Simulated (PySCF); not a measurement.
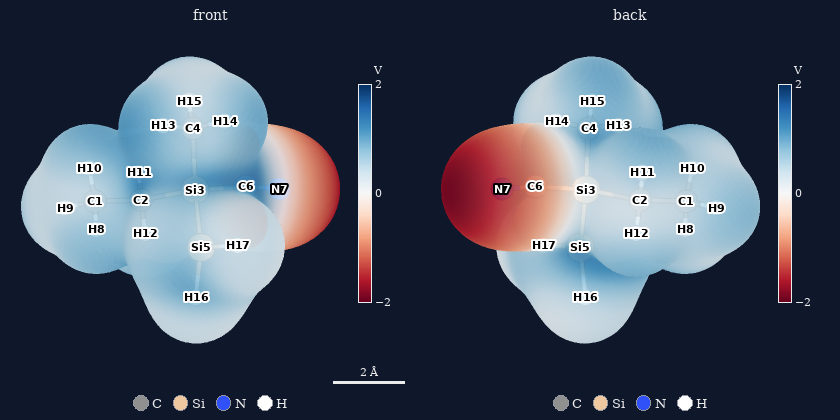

Figure 1: C$_{4}$H$_{10}$NSi$_{2}$ (doublet). The electrostatic potential painted on the density surface at 0.002 e/bohr³, seen from the front and from behind; the colour scale runs from red (negative) to blue (positive).

Geometry: GFN2-xTB.

All numbers below come from UKS B3LYP, pcH-1 on C H N Si, non-relativistic, mean-field spin-orbit, GIAO (PySCF 2.14.0, density-fitted response routines).

The calculation's input:

```
{"job": {"kind": "epr", "basis": "pcH-1"}, "charge": 0, "multiplicity": 2}
C     -1.693729    -0.573095     1.239618
C     -0.834119    -1.171576     0.134388
Si     0.557620     0.014436    -0.436820
C     -0.184268     1.569428    -1.258590
Si     1.910961     0.575382     1.320033
C      1.395315    -0.908581    -1.840098
N      2.043642    -1.464023    -2.609310
H     -1.087882    -0.323912     2.110417
H     -2.466068    -1.273239     1.554320
H     -2.184075     0.335756     0.896430
H     -1.471949    -1.432989    -0.712128
H     -0.395646    -2.106685     0.487624
H     -0.752671     2.156276    -0.542466
H      0.596255     2.208972    -1.660340
H     -0.849527     1.311446    -2.078518
H      2.416841    -0.454974     2.231258
H      2.992301     1.549408     1.154271
```

Launched as:

```sh
OMP_NUM_THREADS=1 python probes_run.py task.json out
```

Where is the surface potential most negative and most positive?

Answer. The most negative region (about −1.9 V) lies over N7, the most positive (about +1.3 V) over Si3 and Si5. N7 is a likely acceptor of a hydrogen bond.

Cost: the PySCF run behind this (17 atoms in its input) took 92 s (wall time) on one thread of Arm Neoverse V2, with a peak memory of 1 GiB. The host was shared, so the time is rough.
